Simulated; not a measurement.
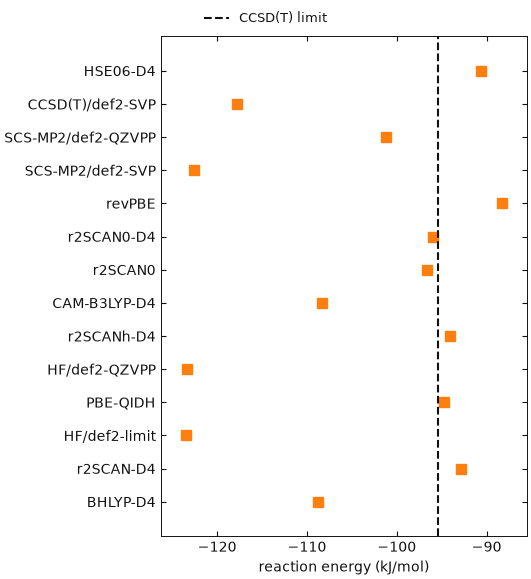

Electronic reaction energy of CH₇BFPSi (BP[SiH](C)F) + CH₅AlO ([CH3][AlH][OH]) → CH₆AlBO (B[O][AlH][CH3]) + CH₆FPSi (C[SiH](F)P) (SMILES in brackets) at several levels (functionals in def2-TZVPP unless a basis is named), isolated molecules at PBE0-D4 triple-zeta geometries, minima by their frequencies, no zero-point or thermal terms. The line is frozen-core CCSD(T) at the basis limit (MP2 extrapolated from triple and quadruple zeta, plus CCSD(T) less MP2 in a smaller set). PBE-QIDH holds a correlation term that converges slowly with the basis, so part of the distance to the limit is basis error. No dispersion term is added to revPBE, r2SCAN0 and PBE-QIDH. The distance of CCSD(T)/def2-SVP, SCS-MP2/def2-QZVPP and SCS-MP2/def2-SVP to the limit includes basis error.

What range do the values span, the line included?

Answer. From −123.5 kJ/mol (HF/def2-limit) to −88.3 kJ/mol (revPBE).

What do zero-point energy and temperature add?

Answer. Zero-point change −4.5 kJ/mol; at 298.15 K and 1 bar the CCSD(T) limit plus thermal terms gives an enthalpy of reaction of −99.2 and a free energy of −102.4 kJ/mol (harmonic PBE0-D4 modes, ideal gas).

Caveats: one conformer of each flexible molecule.
